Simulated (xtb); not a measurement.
# CH4FNOSi (SMILES FC1N[SiH2]O1): a chain of runs

We compute a structure relaxation (GFN1-xTB), then vibrational wavenumbers, then the harmonic vibrations of CH4FNOSi. 

The results are computed with xtb 6.7.1 later snapshot.

**1. The system as given**

CH4FNOSi has 9 atoms, charge 0, and is taken as a singlet. As SMILES, `FC1N[SiH2]O1`. Geometry: relaxed at GFN2-xTB. The run starts from this shape.

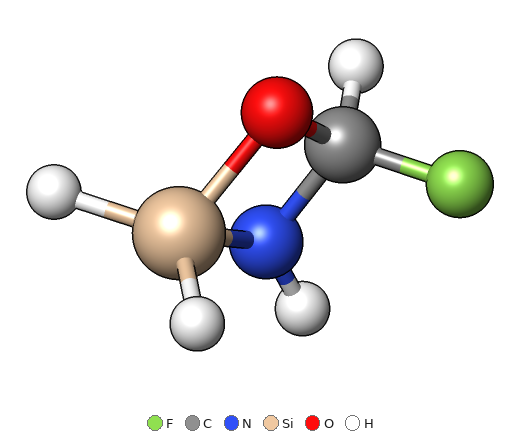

Viewed from a chosen angle; fluorine green, carbon grey, nitrogen blue, silicon light orange, oxygen red, hydrogen white.

**2. A structure relaxation at GFN1-xTB (run 1)**

input.xyz reads:

```xyz
9
start
F     -0.12560000     2.00077000     0.41658000
C      0.11055000     0.93903000    -0.41938000
N      0.90434000    -0.07477000     0.18160000
Si    -0.49362000    -1.10689000     0.21211000
O     -1.04819000     0.23026000    -0.64291000
H      0.52474000     1.37418000    -1.33955000
H      1.65247000     0.17559000     0.80309000
H     -0.28640000    -2.24787000    -0.65851000
H     -1.23829000    -1.29031000     1.44697000
```

The run is started by

```console
xtb input.xyz --gfn 1 -c 0 --uhf 0 --opt vtight > xtb.out 2> xtb.err
```

Log:

```text
* xtb version 6.7.1
[...]
          :  # basis functions                  34          :
[...]
          :  # electrons                        30          :
[...]
          :  Hamiltonian                  GFN1-xTB          :
[...]
          :  net charge                          0          :
          :  unpaired electrons                  0          :
[...]
   *** convergence criteria satisfied after 10 iterations ***
[...]
   *** GEOMETRY OPTIMIZATION CONVERGED AFTER 13 ITERATIONS ***
[...]
   *** convergence criteria satisfied after 3 iterations ***
[...]
         ::                     SUMMARY                     ::
         :::::::::::::::::::::::::::::::::::::::::::::::::::::
         :: total energy             -19.255318544983 Eh    ::
         :: gradient norm              0.000028826781 Eh/a0 ::
         :: HOMO-LUMO gap              5.770379363735 eV    ::
         ::.................................................::
         :: SCC energy               -19.361347070773 Eh    ::
         :: -> electrostatic           0.078983758712 Eh    ::
         :: repulsion energy           0.108588730272 Eh    ::
         :: dispersion energy         -0.002560204482 Eh    ::
         :: halogen bond corr.         0.000000000000 Eh    ::
         :: add. restraining           0.000000000000 Eh    ::
         :: total charge               0.000000000000 e     ::
         :::::::::::::::::::::::::::::::::::::::::::::::::::::
[...]
        15        2.0000           -0.4220522             -11.4846 (HOMO)
        16                         -0.2099947              -5.7142 (LUMO)
[...]
     #   Z sym  total        # sym  WBO       # sym  WBO       # sym  WBO
 ---------------------------------------------------------------------------
     1   9      1.005 --     2      0.886
     2   6      3.828 --     3      0.979     6      0.959     5      0.927
                             1      0.886
     3   7      3.217 --     4      1.208     2      0.979     7      0.921
     4  14      4.398 --     3      1.208     5      1.200     8      0.939
                             9      0.937
     5   8      2.232 --     4      1.200     2      0.927
     6   1      1.023 --     2      0.959
     7   1      0.955 --     3      0.921
     8   1      0.995 --     4      0.939
     9   1      0.996 --     4      0.937
 ---------------------------------------------------------------------------
[...]
          | TOTAL ENERGY              -19.255318544983 Eh   |
          | GRADIENT NORM               0.000028826781 Eh/α |
          | HOMO-LUMO GAP               5.770379363735 eV   |
           -------------------------------------------------
[...]
```

Standard error:

```text
normal termination of xtb
```

It also wrote xtbopt.xyz:

```text
9
 energy: -19.255318544983 gnorm: 0.000028826781 xtb: 6.7.1
F           -0.14637886800010        2.00908642708256        0.40853108772927
C            0.11251038520092        0.94094697873823       -0.40095728093378
N            0.88009275794303       -0.06094794533666        0.30221524263478
Si          -0.51553149952772       -1.09328569490137        0.19387281357657
O           -1.07594044053951        0.22843111843623       -0.67162509025261
H            0.56134861800591        1.35560859056356       -1.31311444761810
H            1.75654649783389        0.22317665840167        0.70144307075446
H           -0.32095268961165       -2.26107088112987       -0.62788141705652
H           -1.25169476130477       -1.34195525185434        1.40751602116593
```

It took 0.099 s on 1 thread of Arm Neoverse V1, shared host.

Steps, from the record of the run:

| step | energy from the first frame kept (eV) |
| --- | --- |
| 0 | 0.0000 |
| 1 | -0.0803 |
| 2 | -0.1047 |
| 3 | -0.1132 |
| 4 | -0.1187 |
| 5 | -0.1217 |
| 6 | -0.1243 |
| 7 | -0.1258 |
| 8 | -0.1263 |
| 9 | -0.1263 |
| 10 | -0.1263 |
| 11 | -0.1263 |
| 12 | -0.1264 |

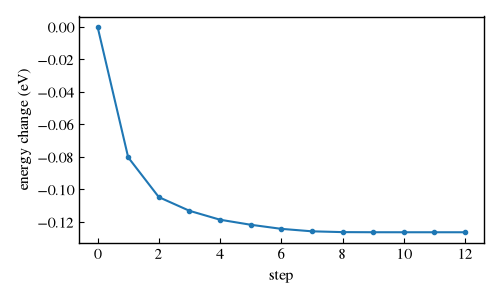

Energy along the run.

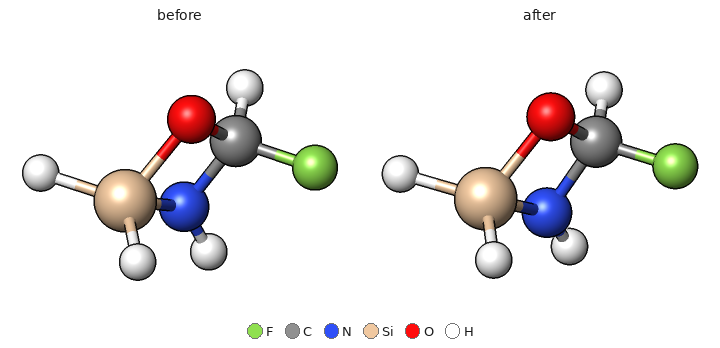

Before and after, at one scale.

After the run. Bond lengths: F1–C2 1.365 Å, C2–N3 1.445 Å, N3–Si4 1.739 Å, C2–O5 1.412 Å, Si4–O5 1.676 Å, C2–H6 1.098 Å, N3–H7 1.004 Å, Si4–H8 1.441 Å, Si4–H9 1.441 Å. Some angles: F1–C2–N3 110.8°, F1–C2–O5 110.4°, N3–C2–O5 101.0°, C2–N3–Si4 87.4°, N3–Si4–O5 80.4°, C2–O5–Si4 91.0°, F1–C2–H6 105.9°, N3–C2–H6 116.7°, O5–C2–H6 112.1°, C2–N3–H7 117.5°.

**3. The harmonic vibrations at GFN1-xTB (run 2)**

.CHRG reads:

```
0
```

.UHF reads:

```
0
```

start.xyz reads:

```xyz
9

F     -0.146379     2.009086     0.408531
C      0.112510     0.940947    -0.400957
N      0.880093    -0.060948     0.302215
Si    -0.515531    -1.093286     0.193873
O     -1.075940     0.228431    -0.671625
H      0.561349     1.355609    -1.313114
H      1.756546     0.223177     0.701443
H     -0.320953    -2.261071    -0.627881
H     -1.251695    -1.341955     1.407516
```

The run is started by

```console
xtb start.xyz --gfn 1 --hess > run.log 2> xtb.err
```

Log, cut to the lines that bear on the results:

```text
* xtb version 6.7.1
[...]
          :  # basis functions                  34          :
[...]
          :  # electrons                        30          :
[...]
          :  Hamiltonian                  GFN1-xTB          :
[...]
          :  net charge                          0          :
          :  unpaired electrons                  0          :
[...]
   *** convergence criteria satisfied after 10 iterations ***
[...]
         ::                     SUMMARY                     ::
         :::::::::::::::::::::::::::::::::::::::::::::::::::::
         :: total energy             -19.255318544970 Eh    ::
         :: gradient norm              0.000028734392 Eh/a0 ::
         :: HOMO-LUMO gap              5.770360868872 eV    ::
         ::.................................................::
         :: SCC energy               -19.361347187461 Eh    ::
         :: -> electrostatic           0.078982525525 Eh    ::
         :: repulsion energy           0.108588847012 Eh    ::
         :: dispersion energy         -0.002560204522 Eh    ::
         :: halogen bond corr.         0.000000000000 Eh    ::
         :: add. restraining           0.000000000000 Eh    ::
         :: total charge              -0.000000000000 e     ::
         :::::::::::::::::::::::::::::::::::::::::::::::::::::
[...]
        15        2.0000           -0.4220522             -11.4846 (HOMO)
        16                         -0.2099947              -5.7142 (LUMO)
[...]
 projected vibrational frequencies (cm⁻¹)
eigval :       -0.00    -0.00     0.00     0.00     0.00     0.00
eigval :      155.92   369.05   455.83   467.23   507.83   582.93
eigval :      658.64   683.06   740.55   874.84   899.38   999.68
Molecule has no symmetry elements
It seems to be the C1 point group
eigval :     1013.06  1023.84  1185.83  1251.24  1321.35  2257.25
eigval :     2273.76  2970.44  3546.23
 reduced masses (amu)
[...]
          | TOTAL ENERGY              -19.255318544993 Eh   |
          | TOTAL ENTHALPY            -19.193845090734 Eh   |
          | TOTAL FREE ENERGY         -19.228555978506 Eh   |
          | GRADIENT NORM               0.000028650406 Eh/α |
[...]
```

Standard error:

```text
normal termination of xtb
```

Run time: 0.31 s. Hardware: 1 thread of Arm Neoverse V1, shared host.

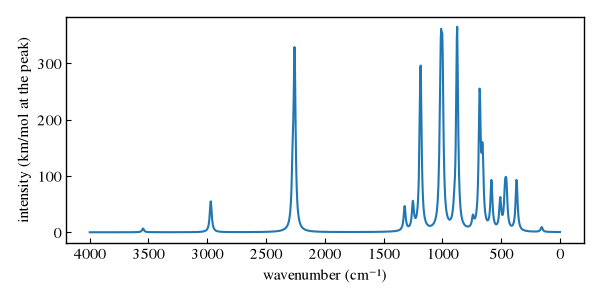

Harmonic infrared spectrum, unscaled, lines broadened by 10 cm⁻¹.

**4. Vibrational wavenumbers at GFN1-xTB (C2 given mass 13.00335 u) (run 3)**

detailed.inp reads:

```
$chrg 0
$spin 0
$hess
   isotope: 2,13.00335
$end
```

mol.xyz reads:

```xyz
9
CH4FNOSi
F     -0.146379     2.009086     0.408531
C      0.112510     0.940947    -0.400957
N      0.880093    -0.060948     0.302215
Si    -0.515531    -1.093286     0.193873
O     -1.075940     0.228431    -0.671625
H      0.561349     1.355609    -1.313114
H      1.756546     0.223177     0.701443
H     -0.320953    -2.261071    -0.627881
H     -1.251695    -1.341955     1.407516
```

The run is started by

```console
xtb mol.xyz --gfn1 -I detailed.inp --hess > mol.out
```

Log, cut to the lines that bear on the results:

```text
* xtb version 6.7.1
[...]
          :  # basis functions                  34          :
[...]
          :  # electrons                        30          :
[...]
          :  Hamiltonian                  GFN1-xTB          :
[...]
          :  net charge                          0          :
          :  unpaired electrons                  0          :
[...]
   *** convergence criteria satisfied after 10 iterations ***
[...]
         ::                     SUMMARY                     ::
         :::::::::::::::::::::::::::::::::::::::::::::::::::::
         :: total energy             -19.255318544970 Eh    ::
         :: gradient norm              0.000028734392 Eh/a0 ::
         :: HOMO-LUMO gap              5.770360868872 eV    ::
         ::.................................................::
         :: SCC energy               -19.361347187461 Eh    ::
         :: -> electrostatic           0.078982525525 Eh    ::
         :: repulsion energy           0.108588847012 Eh    ::
         :: dispersion energy         -0.002560204522 Eh    ::
         :: halogen bond corr.         0.000000000000 Eh    ::
         :: add. restraining           0.000000000000 Eh    ::
         :: total charge              -0.000000000000 e     ::
         :::::::::::::::::::::::::::::::::::::::::::::::::::::
[...]
        15        2.0000           -0.4220522             -11.4846 (HOMO)
        16                         -0.2099947              -5.7142 (LUMO)
[...]
 projected vibrational frequencies (cm⁻¹)
eigval :       -0.00    -0.00    -0.00    -0.00     0.00     0.00
eigval :      155.82   368.18   454.82   466.12   507.74   581.69
eigval :      653.80   681.05   740.41   872.47   898.50   977.76
eigval :      994.22  1011.33  1176.05  1244.27  1317.57  2257.25
eigval :     2273.76  2962.62  3546.23
 reduced masses (amu)
    1:      5.77    2:      8.81    3:      8.79    4:      6.15    5:      9.70    6:      7.58
    7:      4.94    8:      1.57    9:      3.32   10:      4.03   11:      1.09   12:      1.50
[...]
          | TOTAL ENERGY              -19.255318544993 Eh   |
          | TOTAL ENTHALPY            -19.194048102884 Eh   |
          | TOTAL FREE ENERGY         -19.228803003014 Eh   |
          | GRADIENT NORM               0.000028650406 Eh/α |
[...]
```

Standard error:

```text
normal termination of xtb
```

It took 0.3 s on 1 thread of Arm Neoverse V1, shared host.

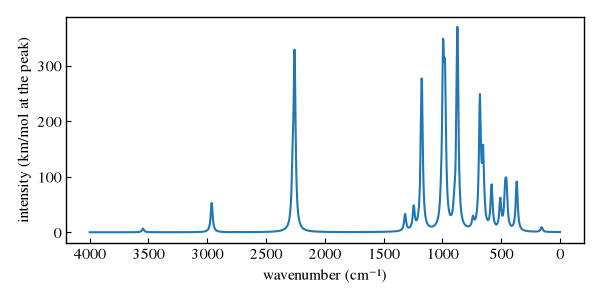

Harmonic infrared spectrum, unscaled, lines broadened by 10 cm⁻¹.

**5. What came out**

| quantity | value |
| --- | --- |
| run 1, GFN1-xTB: total energy at the end | -19.25532 Eh |
| run 1, GFN1-xTB: dipole moment | 2.83 D |
| run 1, GFN1-xTB: HOMO energy | -11.48 eV |
| run 1, GFN1-xTB: LUMO energy | -5.71 eV |
| run 1, GFN1-xTB: HOMO–LUMO gap | 5.77 eV |
| run 1, GFN1-xTB: dispersion energy | -6.72 kJ/mol |
| run 2, GFN1-xTB: lowest harmonic wavenumber | 156 cm⁻¹ |
| run 2, GFN1-xTB: highest harmonic wavenumber | 3546 cm⁻¹ |
| run 2, GFN1-xTB: zero-point energy | 145.0 kJ/mol |
| run 3, GFN1-xTB: zero-point energy | 144.4 kJ/mol |

The optimisation (run 1, GFN1-xTB) took 13 steps and changed the energy by -0.126 eV. Mulliken charges (run 1, GFN1-xTB) run from -0.45 on N3 to +0.54 on C2. All 21 modes (run 2, GFN1-xTB) are real, so the shape is a minimum at this level. Mulliken charges (run 2, GFN1-xTB) run from -0.45 on N3 to +0.54 on C2. All 21 modes (run 3, GFN1-xTB) are real, so the shape is a minimum at this level. Mulliken charges (run 3, GFN1-xTB) run from -0.45 on N3 to +0.54 on C2.
